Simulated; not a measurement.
# Vibrational modes of PtS₂

A single layer of PtS₂ with a hexagonal cell, 2.5 Å from its lowest to its highest nuclei. The arrows show how the atoms move in three of the vibrations at the zone centre; half a period later all arrows turn round. Modes computed with PBE+D3(BJ) by linear response.

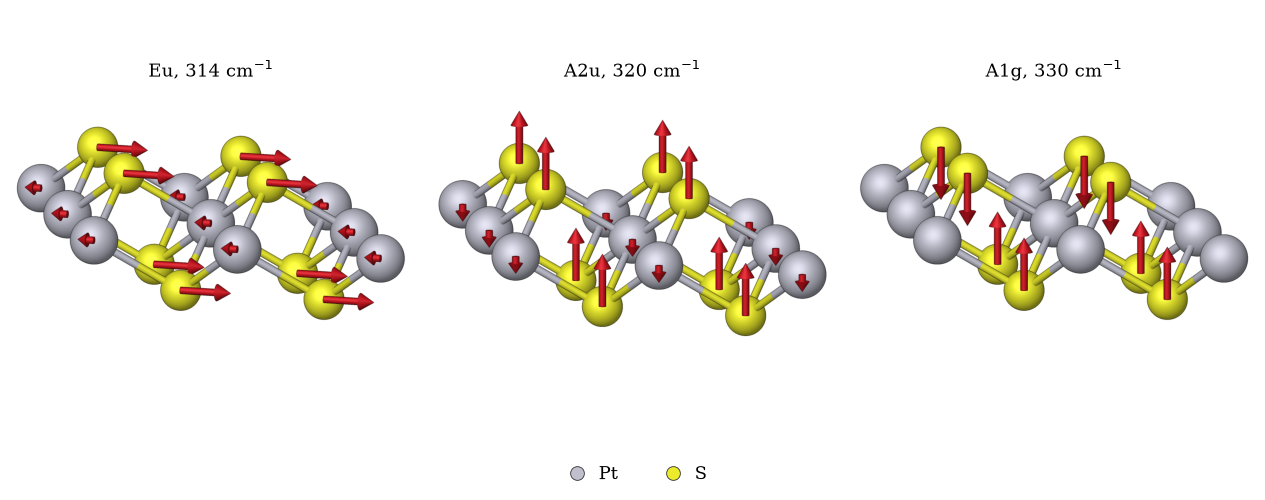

- The Eu mode at 314 cm⁻¹ is twofold, so the motion can also point elsewhere; in it S has 75 % of the kinetic energy.
- The A2u mode at 320 cm⁻¹: S has 75 % of the kinetic energy.
- The A1g mode at 330 cm⁻¹: only S atoms move.

Run time: 17 s on 8 threads of Arm Neoverse V1, shared host (DFPT phonons, PBE+D3(BJ), PtS2, 3 atoms, k-mesh 9×9×1, cutoff 420 eV).
